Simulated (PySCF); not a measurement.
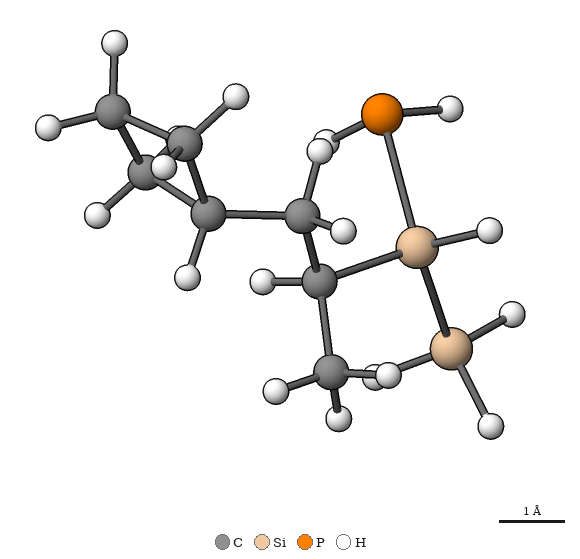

This is the input geometry for a relaxation of C₇H₁₉PSi₂. A ball-and-stick model, seen from a free direction.

The start comes from GFN2-xTB.

Theory: PySCF, PBE0-D3(BJ)/def2-SVP geometry optimisation, gas phase.

```xyz
29

C     0.8429   -1.9613   -0.7585
C     0.6180   -0.5723   -0.1730
C    -0.5948   -0.5480    0.7641
C    -1.9128   -0.3931    0.0209
C    -3.1657   -0.2292    0.9023
C    -3.5286    1.0540    0.1402
C    -2.1766    0.9979   -0.5870
Si    2.1935    0.0632    0.7262
Si    4.0978   -0.0729   -0.6131
P     1.6121    2.1212    1.4401
H     1.0924   -2.6695    0.0291
H    -0.0492   -2.3219   -1.2676
H     1.6608   -1.9520   -1.4767
H     0.4064    0.1129   -1.0031
H    -0.5050    0.2934    1.4600
H    -0.6116   -1.4648    1.3588
H    -2.0290   -1.1930   -0.7131
H    -2.9226   -0.0526    1.9482
H    -3.8931   -1.0363    0.8433
H    -4.3805    0.9342   -0.5264
H    -3.6911    1.9350    0.7577
H    -1.4689    1.7490   -0.2357
H    -2.2268    1.0411   -1.6738
H     2.3235   -0.6996    1.9876
H     4.5531   -1.4541   -0.7814
H     3.8698    0.4633   -1.9599
H     5.2194    0.6827   -0.0487
H     2.8927    2.4725    1.8186
H     1.7540    2.7282    0.2045
```

Predict the outcome.

Answer. The energy falls by 0.234 eV in 11 geometry steps. Largest force component: 1 eV/Å at the start, 0.02 eV/Å at the end. The atom that moves furthest after the best rigid fit is H21 (1.01 Å). Largest moves by element: H 1.01 Å, C 0.55 Å, P 0.54 Å, Si 0.09 Å. Near-neighbour distances that change, for instance: P10–H28 1.381 → 1.429 Å, Si9–H25 1.464 → 1.497 Å, Si9–H26 1.467 → 1.498 Å, Si8–P10 2.255 → 2.276 Å. Among the angles between lasting bonds that change: Si9–Si8–P10 116.5° → 110.7°, C2–Si8–P10 103.8° → 108.4°, Si9–Si8–H24 112.8° → 109.4°. The run took roughly 10 core-minutes on a shared host.

Final geometry:

```xyz
29

C     0.7140   -1.6885   -0.8950
C     0.6182   -0.3691   -0.1288
C    -0.5618   -0.3211    0.8509
C    -1.9254   -0.3792    0.1886
C    -3.1818   -0.1129    1.0447
C    -3.7821    0.6570   -0.1463
C    -2.3610    0.7866   -0.7258
Si    2.2458    0.0170    0.7777
Si    4.1117   -0.1536   -0.6309
P     2.0969    2.1063    1.6670
H     0.8887   -2.5365   -0.2120
H    -0.2111   -1.9021   -1.4536
H     1.5368   -1.6805   -1.6271
H     0.4910    0.4529   -0.8598
H    -0.5104    0.6088    1.4459
H    -0.4698   -1.1498    1.5769
H    -2.0503   -1.3344   -0.3486
H    -2.9476    0.5598    1.8860
H    -3.7339   -0.9801    1.4381
H    -4.4160    0.0081   -0.7702
H    -4.3388    1.5822    0.0647
H    -1.8814    1.7287   -0.4114
H    -2.2288    0.6771   -1.8132
H     2.4094   -0.9208    1.9377
H     4.3313   -1.5408   -1.1504
H     3.9220    0.7587   -1.8042
H     5.3430    0.2760    0.1031
H     3.4453    2.1142    2.1389
H     2.4261    2.7643    0.4408
```

The end point in the same view:

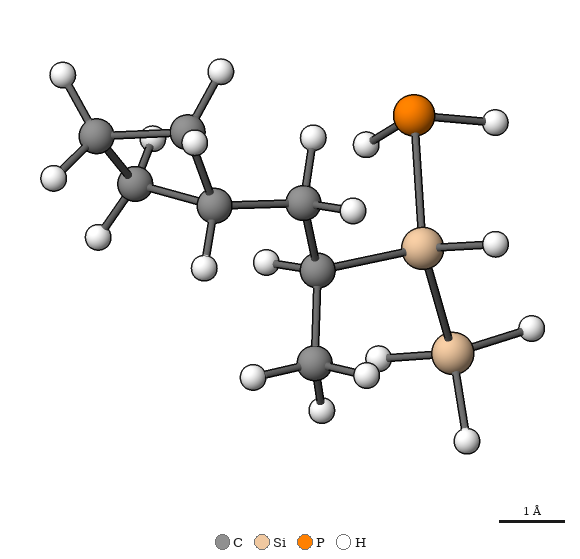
